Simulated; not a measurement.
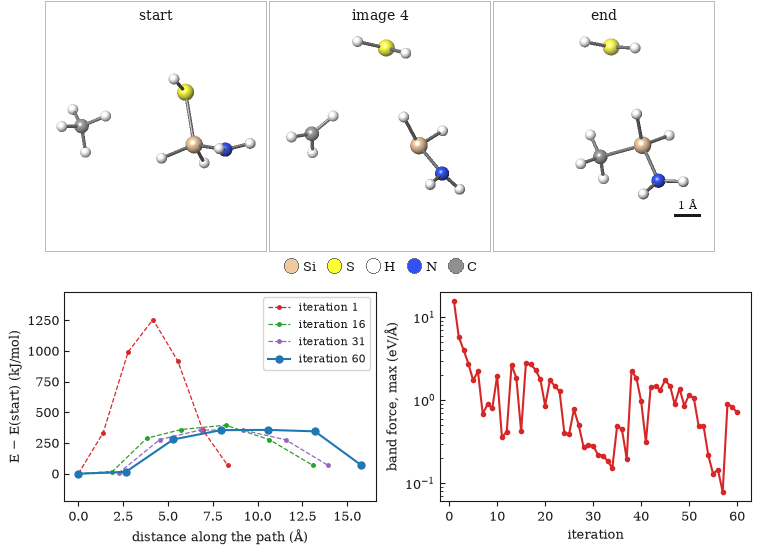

A nudged-elastic-band calculation for CH$_{9}$NSSi, made up of SiNH5S and CH₄. Images are numbered from 0 (start) to 6 (end). The plot follows the band through its iterations. The picture is a ball-and-stick view, seen at a tilt.

Computed with UHF/def2-SVP.

The input:
```yaml
crystal:
  periodic: [false, false, false]
  atoms:
    - { symbol: Si, position_ang: [-0.387233, -1.545154, 0.684313] }
    - { symbol: S, position_ang: [1.422007, -0.45721, 1.184779] }
    - { symbol: H, position_ang: [-0.005731, -2.223688, -0.568659] }
    - { symbol: H, position_ang: [-1.489225, -0.582959, 0.486665] }
    - { symbol: "N", position_ang: [-0.934858, -2.682784, 1.845524] }
    - { symbol: H, position_ang: [0.778326, 1.949757, -1.319428] }
    - { symbol: C, position_ang: [0.485193, 2.637161, -2.111802] }
    - { symbol: H, position_ang: [0.936401, 0.19294, 2.24795] }
    - { symbol: H, position_ang: [-0.382842, -3.471696, 2.12207] }
    - { symbol: H, position_ang: [-1.583306, -2.419017, 2.561043] }
    - { symbol: H, position_ang: [-0.240419, 3.352838, -1.725253] }
    - { symbol: H, position_ang: [1.363739, 3.171425, -2.473144] }
    - { symbol: H, position_ang: [0.037951, 2.078387, -2.933958] }
magnetization:
  spin_polarized: true
basis:
  gaussian: { orbitals: def2-SVP }
hamiltonian:
  xc: hf
neb:
  order_check: false
  images: 5
  f_tol: 0.05
  max_iterations: 60
  initial_path: linear
  final_atoms:
    - { symbol: Si, position_ang: [-0.39123531, -0.75711621, 0.16010654] }
    - { symbol: S, position_ang: [3.20571331, 1.76879172, 0.53398451] }
    - { symbol: H, position_ang: [0.80811693, -1.6016787, -0.06476383] }
    - { symbol: H, position_ang: [-0.15365297, -0.01405322, 1.43329133] }
    - { symbol: "N", position_ang: [-1.75574687, -1.81917706, 0.21286836] }
    - { symbol: H, position_ang: [2.51690342, 2.82019761, 0.98498125] }
    - { symbol: C, position_ang: [-0.62450526, 0.50150132, -1.21525864] }
    - { symbol: H, position_ang: [2.80662981, 0.96502788, 1.52261412] }
    - { symbol: H, position_ang: [-1.70567255, -2.69419805, 0.69762234] }
    - { symbol: H, position_ang: [-2.69034947, -1.45844103, 0.22570526] }
    - { symbol: H, position_ang: [-1.5044859, 1.12486724, -1.03244715] }
    - { symbol: H, position_ang: [0.24472788, 1.15954959, -1.27966802] }
    - { symbol: H, position_ang: [-0.75644003, 0.00472892, -2.17893607] }
```

Launched with:
```bash
dft run input.yaml --threads 2 --pin off --max-ram 3072MiB --backend cpu --events-out ev --progress --plain --runs-dir out
```

Question: Judge this run.

Answer: The result isn't final. The band hadn't converged when the run stopped after 60 iterations. The largest component of the band force went from 16 to 0.71 eV/Å. The barrier read from it is provisional: over the last two iterations the highest image moved from 358.6 kJ/mol to 356.9 kJ/mol. The straight starting path can push atoms close together and costs iterations. The first iteration put the highest image at 1256.2 kJ/mol. Forward barrier 356.9 kJ/mol, backward barrier 288.5 kJ/mol, with image 4 at the top; the reaction energy is +68.3 kJ/mol. Images 3 and 4 are nearly level, so the maximum lies between them.

Limits of the set-up: the start holds two separate molecules, 3.5 Å apart at their closest, whose relative position is a soft coordinate and is computed without a dispersion correction; Hartree-Fock leaves out electron correlation.

Cost: 14 min on 2 threads of Intel(R) Xeon(R) Processor @ 2.70GHz, on a shared host, peak memory 0.35 GiB.
